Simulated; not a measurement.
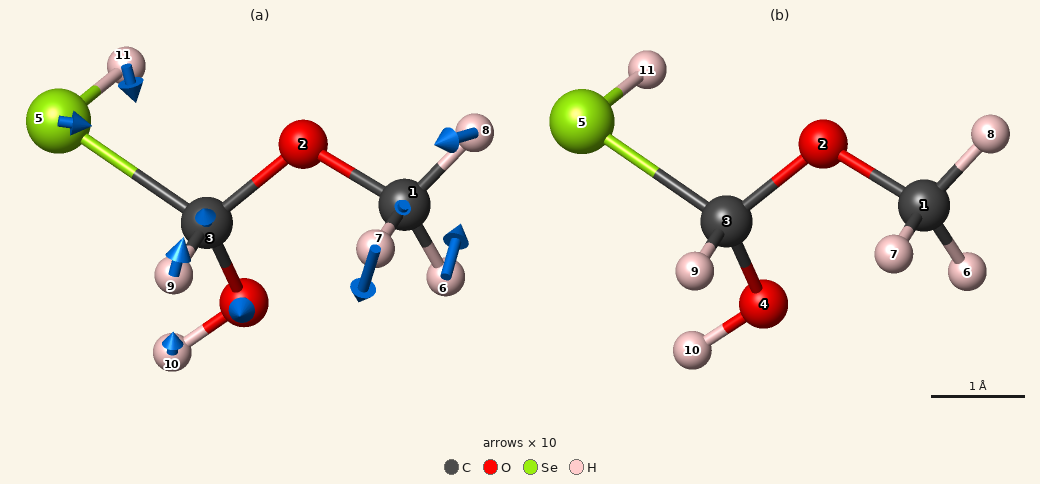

The structure of C₂H₆O₂Se before (left) and after (right) a relaxation, at one scale. The blue arrows give the displacements, 10 times their true length.

The picture is a ball-and-stick view, seen at a tilt.

The start comes from PBE-D4/def2-SVP.

The calculation used an electronic-structure code, RKS PBE0-D4/def2-TZVP.

Input file:
```yaml
crystal:
  periodic: [false, false, false]
  atoms:
    - {symbol: C, position_ang: [-1.347931, 0.508061, 0.839341]}
    - {symbol: O, position_ang: [-0.520572, -0.555204, 0.380243]}
    - {symbol: C, position_ang: [0.697465, -0.131175, -0.107564]}
    - {symbol: O, position_ang: [0.495131, 0.563772, -1.301283]}
    - {symbol: Se, position_ang: [1.891645, -1.730781, -0.350937]}
    - {symbol: H, position_ang: [-1.594015, 1.219442, 0.022187]}
    - {symbol: H, position_ang: [-0.857809, 1.071713, 1.668777]}
    - {symbol: H, position_ang: [-2.279004, 0.048589, 1.220630]}
    - {symbol: H, position_ang: [1.250703, 0.490040, 0.649272]}
    - {symbol: H, position_ang: [1.374022, 0.785809, -1.663155]}
    - {symbol: H, position_ang: [0.955663, -2.327467, -1.336811]}
basis:
  gaussian: {orbitals: def2-TZVP}
hamiltonian: {xc: pbe0, dispersion: d4}
relax: {f_tol: 0.005, max_steps: 150}
```

**Describe what moved and what it gained.**

The energy falls by 1.13 kcal/mol in 9 accepted moves (11 points after the start). Largest force component: 0.68 eV/Å at the start, 0.0021 eV/Å at the end. The line search rejected the trial steps at points 6, 9 of the run, counted from 0. The forces were under the threshold at step 7 (counted from 0), but the run went on from there. The largest move after the best rigid fit is that of H7, 0.092 Å. By element the largest moves are H 0.092 Å, O 0.054 Å, Se 0.037 Å, C 0.026 Å. Among the contacts that change: C3–Se5 2.011 → 1.974 Å, C1–H7 1.116 → 1.097 Å, C1–H6 1.111 → 1.092 Å, Se5–H11 1.485 → 1.468 Å.

Cost: a run of the PBE0-D4/def2-TZVP relaxation behind this (11 atoms in its input) took 46 s of wall time on 4 threads of Arm Neoverse V2. The command was `dft run in.yaml --threads 4 --pin off --events-out ev --progress --plain --max-ram 10444MiB`. The host was shared with other jobs. The program was a development build.
